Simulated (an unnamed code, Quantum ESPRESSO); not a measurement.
# 1T-NbSSe, 1 layer: simulated STM images, part 4 of 4

What would a tunnelling microscope show on 1T-NbSSe, 1 layer at either bias?

Quantum ESPRESSO 7.5; plane-wave DFT, PBEsol, GBRV ultrasoft pseudopotentials; geometry and cross-check by the unnamed code with PAW datasets.

So far. Step 2 (Relaxation with the unnamed code): The relaxation lowers the energy by 55 meV an atom. Step 4 (Electrostatic potential): The vacuum slopes by 30 meV/Å, alike on both sides: the field of the images of an uncorrected polar slab, so these levels are no clean work functions.

## Step 10: Cross-check with the unnamed code

As a check, the same structure is run in the unnamed code.

Level of this step: plane-wave DFT, PBE, unnamed-code PAW (unnamed code).

File input.yaml:

```yaml
crystal:
  lattice:
    - [3.405, 0.0, 0.0]
    - [-1.7025, 2.9488164999, 0.0]
    - [0.0, 0.0, 19.4627737684]
  atoms:
    - { symbol: Se, position: [0.6666666667, 0.3333333333, 0.4171742103] }
    - { symbol: Nb, position: [0.0, 0.0, 0.5055653056], spin: 1.0 }
    - { symbol: S, position: [0.3333333333, 0.6666666667, 0.5830939871] }
magnetization:
  spin_polarized: true
kpoints:
  mp_grid: { grid: [24, 24, 1] }
hamiltonian:
  xc: pbe
scf:
  occupations: { method: fermi_dirac, width: 0.05 }
  convergence: { dr2_threshold: 1.0e-08 }
output:
  band_densities:
    - { e_range: [-1.0, 0.0] }
    - { e_range: [0.0, 1.0] }
    - { e_range: [-0.3, 0.0] }
    - { e_range: [0.0, 2.2] }
  write_potential: true
  write_density: true
  volumetric_format: npy
```

Run with:

```sh
$ dft run input.yaml --threads 4 --pin off --max-ram 8192MiB --backend cpu --events-out ev --progress --plain --runs-dir out
```

Numbers of over 12 decimals in the logs are rounded to 6 here.

Output:

```text
[...]
Crystal: 3 atoms, lattice volume = 195.420 Å³
Basis set: ecut = 420 eV, 3821 PW (Γ)
Bands: 22, of which v1, the nominal top of the filled ones, is band 18 counted from 1 (17 counted from 0)
Symmetry: 6 space group operations
[...]
k-points: 61 of 576 (time reversal used)
[...]
Starting moments: Σ|m| = 1 μB on 1 of 3 sites
[...]
SCF iter   1: F=—  HF=-10926.848530 eV  |F-HF|=—  |Δ(HF+E_count)|=         —  Δρ=2.33e-2 (↑2.33e-2 ↓1.43e-2)  dr2=3.97e0  dr2_m=1.06e-1  M=0.179 μB ∫|m|=0.251 μB  β_m=0.30  ethr=3.10e-3  ⟨swp⟩=9.6  Hψ=15255  notcnv=0
[...]
SCF iter  12: F=-10926.199990 eV  HF=-10926.199990 eV  |F-HF|=2.55e-11  |Δ(HF+E_count)|=  9.82e-11  Δρ=7.67e-8 (↑6.53e-8 ↓7.67e-8)  dr2=3.78e-11  dr2_m=4.98e-12  M=0.000 μB ∫|m|=0.000 μB  ethr=1.00e-12  ⟨swp⟩=2.1  Hψ=10994  notcnv=0
SCF 1 converged in 12 iterations: F = -10926.199990 eV  dr2 = 3.78e-11
[...]
WARN: The output density's exchange-correlation potential varies sharply where the density is thin. Do not read a vacuum level from v_tot or v_xc, or from such a field of the output density. On a cell that repeats whose density bears no net charge and no dipole along the vacuum's axis use v_es (v_loc + v_h of the components); under efield.dipole_correction with no amplitude use v_es + v_field, which holds any externa [...]
NSCF: frozen V_eff on 41 k-points
SCF converged after 12 iterations
Magnetization: 0.0000 μB (17.5000 up, 17.5000 down)
Absolute magnetization: 0.0000 μB (∫|ρ↑−ρ↓|, with the PAW one-centre terms)
[...]
Per-site moments (μB) at R_I (Å): [(6.408235944668386e-7, 1.077583), (-1.5731244599474038e-7, 1.022262), (7.47519485892778e-7, 1.022262)]
Free energy (F): -10926.199990 eV
[...]
Internal energy: -10926.183306 eV  (E = F + TS)
E sigma→0 (E₀):  -10926.191648 eV
Entropy (-TS):   -0.016684 eV (-5.561 meV/atom)
Fermi energy:    -0.094630 eV
[...]
--- Band table (eV; the first three rows and the last of 122) ---
  k-point 0 ↑: bands = [... 14 lower, -2.4764, -0.1040, -0.1040, -0.0276, -0.0276, 0.1355, 3.6452, 3.6452]
  k-point 1 ↑: bands = [... 14 lower, -2.3749, -0.5043, -0.3883, 0.0490, 0.2578, 0.3389, 3.5272, 3.6307]
  k-point 2 ↑: bands = [... 14 lower, -2.1808, -1.0508, -0.6905, 0.0117, 0.5620, 0.5906, 3.2630, 3.5954]
  k-point 60 ↓: bands = [... 14 lower, -3.3382, -3.2575, -3.1555, 1.2155, 1.2223, 1.2977, 3.6606, 3.8051]
--- Band densities, each state counted as filled ---
  window                                       electrons  max residual (eV)  cut levels
  e_range: [-1, 0]                   0.565972 + 0.565972             2.1e-6           0
  e_range: [0, 1]                    0.848958 + 0.848958             4.9e-4           0
  e_range: [-0.3, 0]                 0.222222 + 0.222222             1.6e-6           0
  e_range: [0, 2.2]                  2.177083 + 2.177083             4.8e-4           0
```

It took 21 s on 4 threads of Arm Neoverse V2, shared host; peak memory 0.89 GiB.

Read from the output:

* free energy: -10926.2000 eV
* energy at zero smearing: -10926.1916 eV
* smearing term TS: 0.01668 eV
* Fermi energy: -0.09463 eV
* corrugation, -1 to 0 eV, current set at 2.5 Å: 1.048 Å
* corrugation, -1 to 0 eV, current set at 3.5 Å: 0.4573 Å
* decay constant κ of the states from -1 to 0 eV (the density falls as exp(−2κz)): 1.347 Å⁻¹
* apparent barrier height (κ/0.512)², -1 to 0 eV: 6.917 eV
* corrugation, 0 to 1 eV, current set at 2.5 Å: 0.5673 Å
* corrugation, 0 to 1 eV, current set at 3.5 Å: 0.1833 Å
* decay constant κ of the states from 0 to 1 eV (the density falls as exp(−2κz)): 1.146 Å⁻¹
* apparent barrier height (κ/0.512)², 0 to 1 eV: 5.004 eV
* corrugation, -0.3 to 0 eV, current set at 2.5 Å: 1.068 Å
* corrugation, -0.3 to 0 eV, current set at 3.5 Å: 0.3597 Å

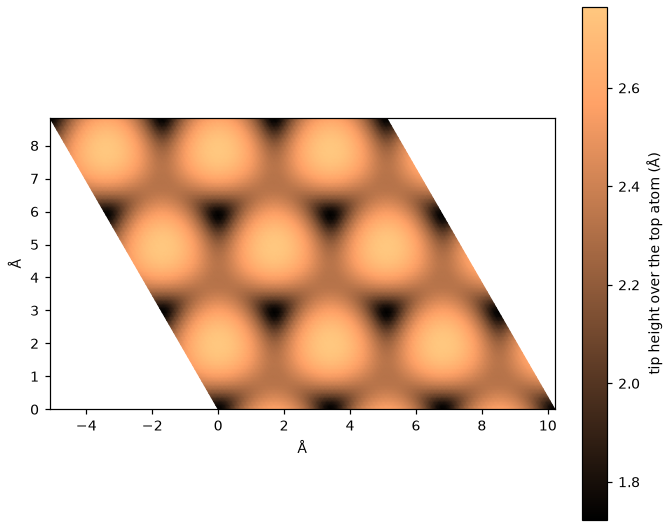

Tip height over the top atom over a1 and a2. Window -1 to 0 eV about the Fermi level; constant current, set by the mean density at 2.5 Å. The cell is repeated, with its origin at the lower left corner.

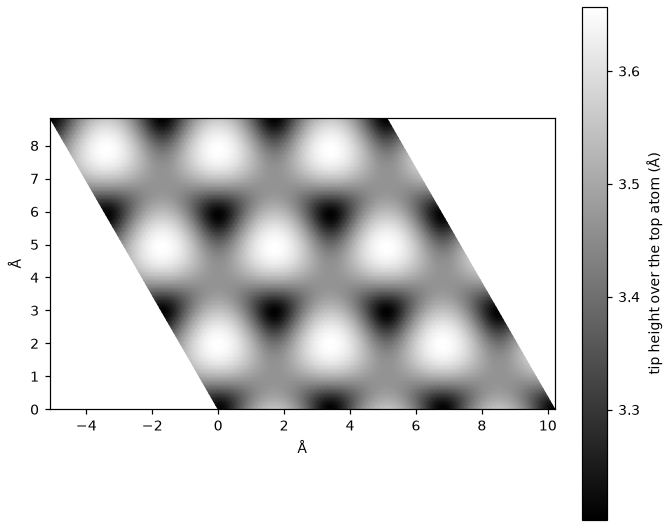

Tip height over the top atom over a1 and a2. Window -1 to 0 eV about the Fermi level; constant current, set by the mean density at 3.5 Å. The cell is repeated, with its origin at the lower left corner.

## Step 11: Ground state, with diagonalization = cg

How much does a setting matter? One run is repeated with a change.

Level of this step: plane-wave DFT, PBEsol, GBRV ultrasoft pseudopotentials (Quantum ESPRESSO 7.5).

File scf.w0.in:

```
&control
  prefix = 'scf.w0'
  outdir = './out'
  pseudo_dir = './pseudo'
  calculation = 'scf'
  tprnfor = .true.
/
&system
  ibrav = 0
  nat = 3
  ntyp = 3
  ecutwfc = 40
  ecutrho = 200
  occupations = 'smearing'
  smearing = 'gaussian'
  degauss = 0.01
  nspin = 2
  starting_magnetization(2) = 0.17
/
&electrons
  conv_thr = 1e-07
  mixing_beta = 0.4
  electron_maxstep = 120
  mixing_mode = 'local-TF'
  diagonalization = 'cg'
/
ATOMIC_SPECIES
  Se  78.9710  se_pbesol_v1.uspp.F.UPF
  Nb  92.9064  nb_pbesol_v1.uspp.F.UPF
  S   32.0600  s_pbesol_v1.4.uspp.F.UPF
CELL_PARAMETERS angstrom
  3.40500000000807 0.00000000000000 0.00000000000000
  -1.70250000000404 2.94881649989301 0.00000000000000
  0.00000000000000 0.00000000000000 19.46277376840000
ATOMIC_POSITIONS crystal
  Se  0.666666666667 0.333333333333 0.417174210337
  Nb  -0.000000000000 -0.000000000000 0.505565305585
  S   0.333333333333 0.666666666667 0.583093987078
K_POINTS automatic
  12 12 1 0 0 0
```

Run with:

```sh
$ OMP_NUM_THREADS=1 mpirun -n 4 pw.x -nk 4 -in scf.w0.in > scf.w0.out
```

Output:

```text
[banner, memory and clock lines left out]
Program PWSCF v.7.5 starts
[citation notice left out]

[...]
Message from routine setup:
[...]
bravais-lattice index     =            0
     lattice parameter (alat)  =       6.4345  a.u.
     unit-cell volume          =    1318.7613 (a.u.)^3
     number of atoms/cell      =            3
     number of atomic types    =            3
     number of electrons       =        25.00
     number of Kohn-Sham states=           17
     kinetic-energy cutoff     =      40.0000  Ry
     charge density cutoff     =     200.0000  Ry
     scf convergence threshold =      1.0E-07
     mixing beta               =       0.4000
     number of iterations used =            8  local-TF  mixing
     Exchange-correlation= SLA  PW   PSX  PSC
                           (   1   4  10   8   0   0   0)

[...]
PseudoPot. # 1 for Se read from file:
     ./pseudo/se_pbesol_v1.uspp.F.UPF
     Pseudo is Ultrasoft + core correction, Zval =  6.0
     Generated by new atomic code, or converted to UPF format
     Using radial grid of  877 points,  6 beta functions with:
                l(1) =   0
                l(2) =   0
                l(3) =   1
                l(4) =   1
                l(5) =   2
                l(6) =   2
     Q(r) pseudized with  8 coefficients,  rinner =    1.300   1.300   1.300
                                                       1.300   1.300

     PseudoPot. # 2 for Nb read from file:
     ./pseudo/nb_pbesol_v1.uspp.F.UPF
     Pseudo is Ultrasoft + core correction, Zval = 13.0
     Generated by new atomic code, or converted to UPF format
     Using radial grid of  887 points,  6 beta functions with:
                l(1) =   0
                l(2) =   0
                l(3) =   1
                l(4) =   1
                l(5) =   2
                l(6) =   2
     Q(r) pseudized with  6 coefficients,  rinner =    1.000   1.000   1.000
                                                       1.000   1.000

     PseudoPot. # 3 for S  read from file:
     ./pseudo/s_pbesol_v1.4.uspp.F.UPF
     Pseudo is Ultrasoft + core correction, Zval =  6.0
     Generated by new atomic code, or converted to UPF format
     Using radial grid of  907 points,  6 beta functions with:
                l(1) =   0
                l(2) =   0
                l(3) =   1
                l(4) =   1
                l(5) =   2
                l(6) =   2
     Q(r) pseudized with  8 coefficients,  rinner =    1.300   1.300   1.300
                                                       1.300   1.300

     atomic species   valence    mass     pseudopotential
     Se                6.00    78.97100     Se( 1.00)
     Nb               13.00    92.90640     Nb( 1.00)
     S                 6.00    32.06000     S ( 1.00)

     Starting magnetic structure
     atomic species   magnetization
     Se              0.000
     Nb              0.170
     S               0.000

      6 Sym. Ops. (no inversion) found

[...]
number of k points=    19  Gaussian smearing, width (Ry)=  0.0100
[...]
Dense  grid:    63075 G-vectors     FFT dimensions: (  30,  30, 180)

     Smooth grid:    44951 G-vectors     FFT dimensions: (  25,  25, 150)

     Generating pointlists ...
     new r_m :   0.3165 (alat units)  2.0363 (a.u.) for type    1
     new r_m :   0.3002 (alat units)  1.9318 (a.u.) for type    2
     new r_m :   0.3002 (alat units)  1.9318 (a.u.) for type    3

     Initial potential from superposition of free atoms

     starting charge      24.9974, renormalised to      25.0000

     negative rho (up, down):  1.431E-03 9.840E-04
     Starting wfcs are   21 randomized atomic wfcs

     Self-consistent Calculation

     iteration #  1     ecut=    40.00 Ry     beta= 0.40
     CG style diagonalization
     ethr =  1.00E-02,  avg # of iterations =  2.7

     negative rho (up, down):  9.686E-04 7.018E-04

     total energy              =    -185.43712248 Ry
     estimated scf accuracy    <       0.48112726 Ry

     total magnetization       =     0.53 Bohr mag/cell
     absolute magnetization    =     0.70 Bohr mag/cell

     iteration #  2     ecut=    40.00 Ry     beta= 0.40
[...]
negative rho (up, down):  5.026E-04 3.931E-04

[...]
total energy              =    -185.41371893 Ry
     estimated scf accuracy    <       0.16160550 Ry

     total magnetization       =     0.43 Bohr mag/cell
     absolute magnetization    =     0.62 Bohr mag/cell

     iteration #  3     ecut=    40.00 Ry     beta= 0.40
[...]
negative rho (up, down):  3.569E-04 2.945E-04

[...]
total energy              =    -185.44190478 Ry
     estimated scf accuracy    <       0.03089974 Ry

     total magnetization       =     0.26 Bohr mag/cell
     absolute magnetization    =     0.41 Bohr mag/cell

     iteration #  4     ecut=    40.00 Ry     beta= 0.40
[...]
negative rho (up, down):  1.523E-04 1.538E-04

[...]
total energy              =    -185.44462094 Ry
     estimated scf accuracy    <       0.02681477 Ry

     total magnetization       =     0.24 Bohr mag/cell
     absolute magnetization    =     0.36 Bohr mag/cell

     iteration #  5     ecut=    40.00 Ry     beta= 0.40
[...]
negative rho (up, down):  1.422E-04 1.410E-04

[...]
total energy              =    -185.44754556 Ry
     estimated scf accuracy    <       0.00266487 Ry

     total magnetization       =     0.09 Bohr mag/cell
     absolute magnetization    =     0.14 Bohr mag/cell

     iteration #  6     ecut=    40.00 Ry     beta= 0.40
[...]
negative rho (up, down):  1.227E-04 1.214E-04

[...]
total energy              =    -185.44841097 Ry
     estimated scf accuracy    <       0.00286444 Ry

     total magnetization       =     0.07 Bohr mag/cell
     absolute magnetization    =     0.12 Bohr mag/cell

[...]
iteration # 15     ecut=    40.00 Ry     beta= 0.40
[...]
negative rho (up, down):  1.314E-03 1.314E-03

[...]
total energy              =    -185.44855225 Ry
     estimated scf accuracy    <       0.00000093 Ry

     total magnetization       =    -0.00 Bohr mag/cell
     absolute magnetization    =     0.00 Bohr mag/cell

     iteration # 16     ecut=    40.00 Ry     beta= 0.40
[...]
negative rho (up, down):  1.299E-03 1.299E-03

[...]
total energy              =    -185.44855224 Ry
     estimated scf accuracy    <       0.00000139 Ry

     total magnetization       =    -0.00 Bohr mag/cell
     absolute magnetization    =     0.00 Bohr mag/cell

     iteration # 17     ecut=    40.00 Ry     beta= 0.40
[...]
negative rho (up, down):  1.301E-03 1.300E-03

[...]
total energy              =    -185.44855252 Ry
     estimated scf accuracy    <       0.00000015 Ry

     total magnetization       =     0.00 Bohr mag/cell
     absolute magnetization    =     0.00 Bohr mag/cell

     iteration # 18     ecut=    40.00 Ry     beta= 0.40
[...]
negative rho (up, down):  1.302E-03 1.302E-03

     Magnetic moment per site  (integrated on atomic sphere of radius R)
     atom   1 (R=0.316)  charge=  4.0490  magn= -0.0001
     atom   2 (R=0.300)  charge=  9.7606  magn=  0.0005
     atom   3 (R=0.300)  charge=  4.3093  magn= -0.0000

[...]
End of self-consistent calculation

 ------ SPIN UP ------------

          k = 0.0000 0.0000 0.0000 (  5703 PWs)   bands (ev):

   -55.9724 -32.0497 -31.9699 -31.9699 -14.5593 -13.4793  -5.9132  -3.6594
    -3.6594  -2.8095  -0.4290  -0.4290  -0.3642  -0.3642  -0.2040   3.3269
     3.3269

          k = 0.0000 0.0962 0.0000 (  5667 PWs)   bands (ev):

   -55.9706 -32.0453 -31.9909 -31.9746 -14.4711 -13.4557  -5.7940  -4.0269
    -3.6164  -2.5104  -1.3877  -1.0240  -0.3293   0.2332   0.2582   2.9326
     3.2763

[...]
the Fermi energy is    -0.4173 ev

!    total energy              =    -185.44855260 Ry
     estimated scf accuracy    <       0.00000007 Ry
     smearing contrib. (-TS)   =      -0.00136208 Ry
     internal energy E=F+TS    =    -185.44719052 Ry

     The total energy is F=E-TS. E is the sum of the following terms:
     one-electron contribution =    -844.10560948 Ry
     hartree contribution      =     422.72935703 Ry
     xc contribution           =     -56.03217221 Ry
     ewald contribution        =     291.96123413 Ry

     total magnetization       =     0.00 Bohr mag/cell
     absolute magnetization    =     0.00 Bohr mag/cell

     convergence has been achieved in  18 iterations

     negative rho (up, down):  1.302E-03 1.302E-03

     Forces acting on atoms (cartesian axes, Ry/au):

     atom    1 type  1   force =     0.00000000    0.00000000    0.01347301
     atom    2 type  2   force =     0.00000000   -0.00000000   -0.00044560
     atom    3 type  3   force =     0.00000000    0.00000000   -0.01302741

     Total force =     0.018747     Total SCF correction =     0.000642

[...]
```

Hardware: 4 MPI ranks.

Beside the run it was changed from:

```
        quantity   this run  unchanged run  difference
free energy (eV)  -2523.156      -2523.156     -1.4e-7
  SCF iterations         18             15
```

The free energy moves by -4.5e-05 meV an atom.

## Step 12: What came out

| Item | Value |
| --- | --- |
| corrugation, -1 to 0 eV, current set at 2.5 Å | 1.05 Å |
| corrugation, 0 to 1 eV, current set at 2.5 Å | 0.55 Å |
| corrugation, -0.3 to 0 eV, current set at 2.5 Å | 1.02 Å |
| corrugation, 0 to 2.2 eV, current set at 2.5 Å | 0.55 Å |

What this shows: The largest range of heights, 1.05 Å, belongs to the window -1 to 0 eV. For filled states (-1 to 0 eV) the brightest point lies 0.2 Å, in the plane, from a top S atom, and the map's contrast (largest over least) is 76. For empty states (0 to 1 eV) the brightest point lies 0.2 Å, in the plane, from a top S atom, and the map's contrast (largest over least) is 4.6. Corrugations from the two codes differ by at most 0.08 Å. The unnamed code ran under PBE. The images are Tersoff-Hamann maps for an s-wave tip at heights below those of a real microscope, with no tip-induced band bending.

[Logs are printed without paths, hosts, clocks, repeated set-up lines and the standing remarks that a program may print on its own settings, such as how far it seeks lower states.]

[Hosts, paths, dates, database ids (printed as entryN), source tags and the programs' standing remarks are cut or masked in the printed files.]

[Maps of the electrostatic potential energy from the unnamed code leave out the sawtooth potential of an applied field or a dipole correction, so their vacuum need not be flat; planar profiles and work functions include it.]
